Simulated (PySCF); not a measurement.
# GeH₂, SMILES `[GeH2]`: electronic structure

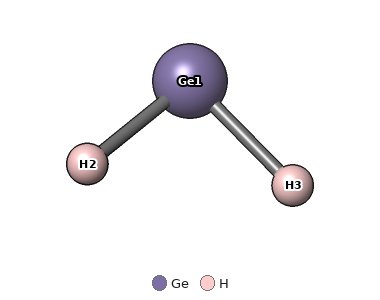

The molecule, with its atoms numbered as below. No frequency check shows the geometry to be a minimum.

Geometry (Å), atoms numbered from 1:

```
Ge1     -0.0689    0.0001    0.0000
H2       1.1016   -1.1016    0.0000
H3       1.1037    1.0996    0.0000
```

## 1. Bonding charge

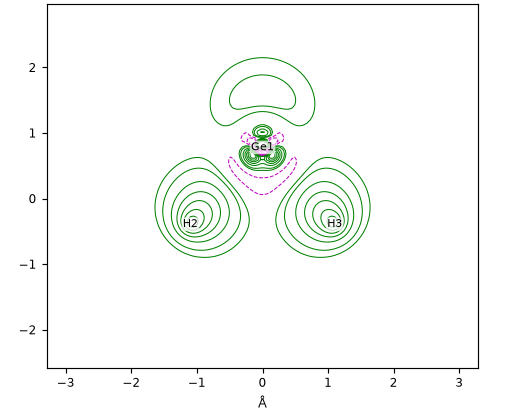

Deformation density (molecule less spherical, spin-averaged free atoms) in the molecular plane; contours at ±0.05 to ±0.8 e/Å³; solid green lines: gain, dashed magenta lines: loss.

Method: B3LYP/def2-SVP; geometry: GFN2-xTB; program: PySCF.

How much density has each bond in this plane gained at its critical point, relative to the free atoms?

Answer. Ge1–H2 and Ge1–H3: +0.21 e/Å³ at the bond critical point (bond length 1.61 Å, Mayer order 1.0). In all, 0.7 electrons gather in the regions of gain relative to the promolecule.

Where do the Hirshfeld charges lie?

Answer. The highest Hirshfeld charge is on Ge1 (+0.25 e), the lowest on H2 and H3 (−0.12 e).

| atom | charge (e) |
| --- | --- |
| Ge1 | +0.25 |
| H2 | −0.12 |
| H3 | −0.12 |

## 2. Bond critical points

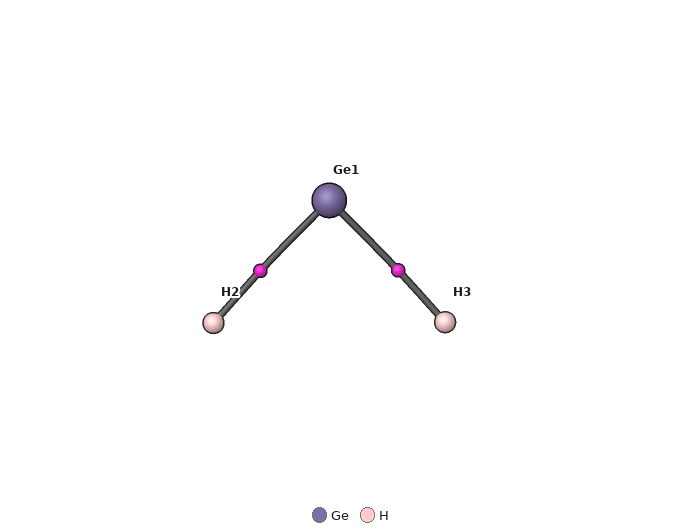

Molecular graph of the electron density (QTAIM): bond paths, bond critical points (magenta), ring points (cyan, if any); weak paths are dashed.

How many critical points of each kind are there, and does the count close?

Answer. 3 nuclei, 2 bond, 0 ring and 0 cage critical points: 3 − 2 + 0 − 0 = 1, as the Poincaré–Hopf relation requires.

Give the properties at the bond critical points.

Answer.
```
            bond  length (Å)  ρ (a.u.)  ∇²ρ (a.u.)     ε  H (a.u.)
Ge1–H2 (2 alike)       1.607     0.118        0.00  0.11    −0.069
```

What kind of interaction is Ge1–H2?

Answer. Polar or intermediate (positive Laplacian, negative energy density H): ρ = 0.118, ∇²ρ = 0.00, H = −0.069 a.u.

## 3. Local ionisation energy

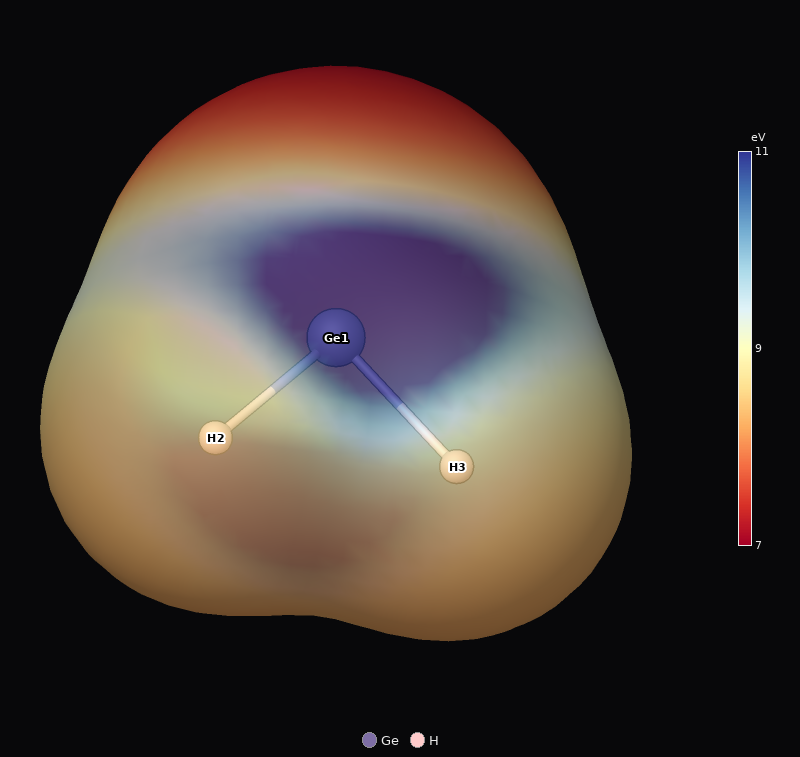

Average local ionisation energy on the surface of electron density 0.001 a.u.

Locate the minima of the map.

Answer. The lowest value is 7.1 eV, 2.5 Å from Ge1. Further minima include 8.1 eV, 1.7 Å from H2. For comparison, the highest occupied orbital lies at −6.8 eV.

## 4. Localised orbitals

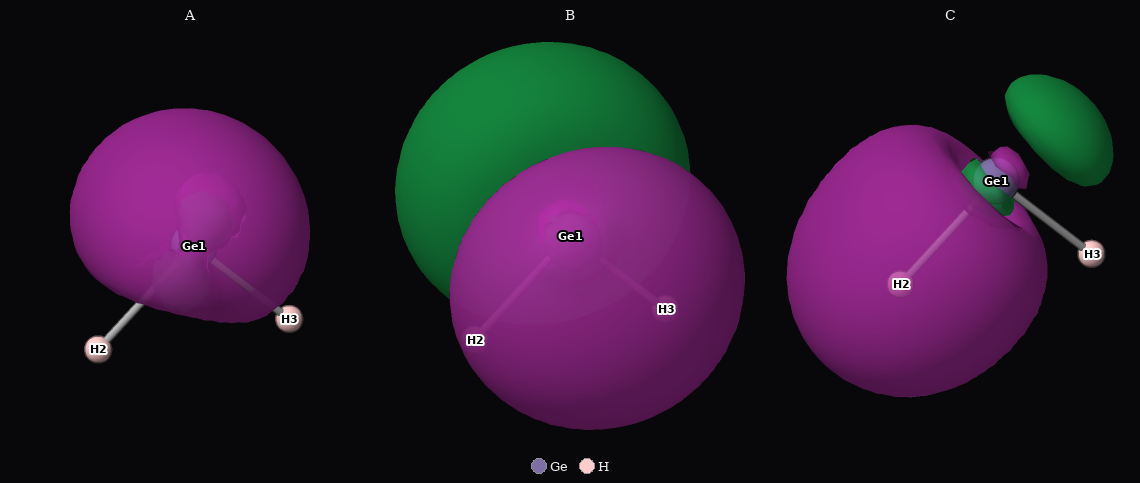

Intrinsic bond orbitals (IBO), occupied and valence-virtual; each surface holds about 85 % of the orbital's density. Energies are diagonal elements of the Fock matrix.

Computed with PySCF, B3LYP/aug-cc-pVDZ, geometry: GFN2-xTB.

What does each orbital represent in a Lewis picture?

Answer. By panel:
- A: mixed core and valence orbital on Ge1 (Ge1 100 %; −19.3 eV)
- B: empty orbital on Ge1 (Ge1 100 %; −3.3 eV)
- C: σ bond H2–Ge1 (H2 55 %, Ge1 45 %; −9.9 eV)

Which has the smallest and which the largest spatial spread?

Answer. Smallest: A (1.04 Å); largest: B (1.64 Å).

How do all the valence pairs divide up?

Answer. 8 pairs: 5 d pairs, 2 σ bonds and 1 lone pair.

## 5. Stretching a bond

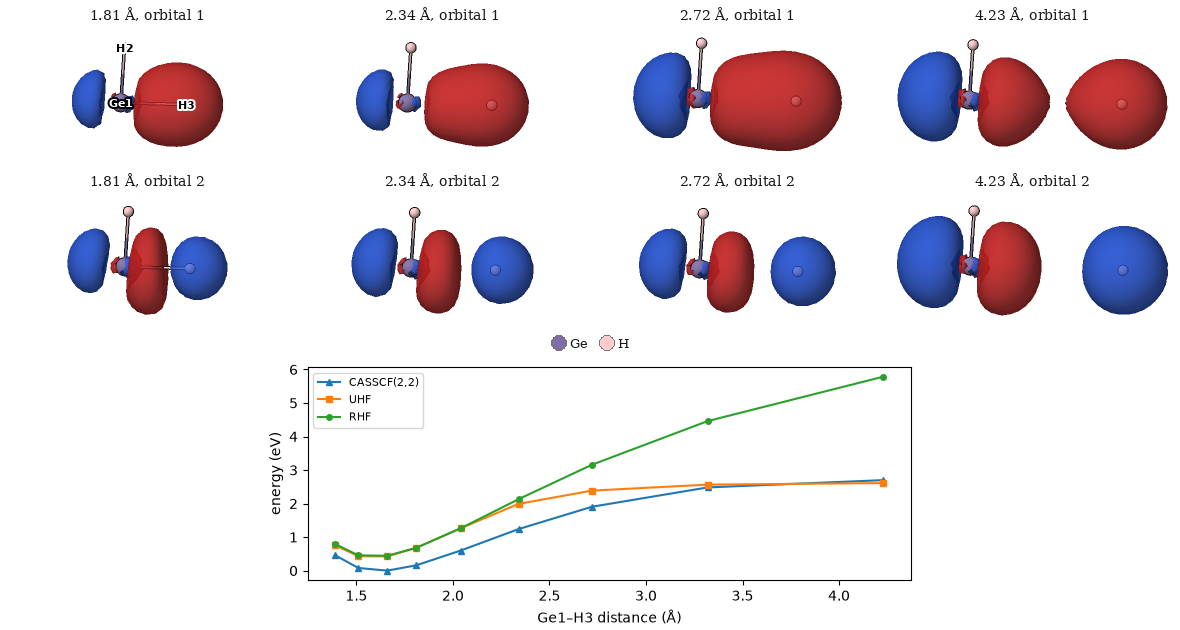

Rigid stretch of the Ge1–H3 bond. The two CASSCF(2,2) natural orbitals nearest half filling (orbital 1 the more occupied). Below: energies along the scan, from the lowest point of the three curves.

Method: def2-TZVP basis; geometry: GFN2-xTB; program: PySCF.

How do the occupations change along the stretch?

Answer. 1.81 Å: 1.96 and 0.04; 2.34 Å: 1.87 and 0.13; 2.72 Å: 1.75 and 0.25; 4.23 Å: 1.17 and 0.83. At the longest distance computed (4.23 Å) they are 1.17 and 0.83, and the effective number of unpaired electrons is 1.9.

UHF already breaks spin symmetry near equilibrium here (⟨S²⟩ = 0.18 at 1.66 Å), for reasons apart from this bond.

How much energy does the stretch cost?

Answer. By CASSCF, 2.7 eV from the lowest point of the scan (1.66 Å) to 4.23 Å; RHF gives 5.3 eV from its own lowest point. The fragments aren't relaxed and dynamic correlation is missing, so this isn't a bond dissociation energy.

Time and hardware: 3 timed runs behind this (inputs of 3 atoms) took 3.3 to 46 s of wall time each, on one thread of Intel Xeon Platinum 8375C (Ice Lake). The hosts were shared with other jobs, which can slow a run.
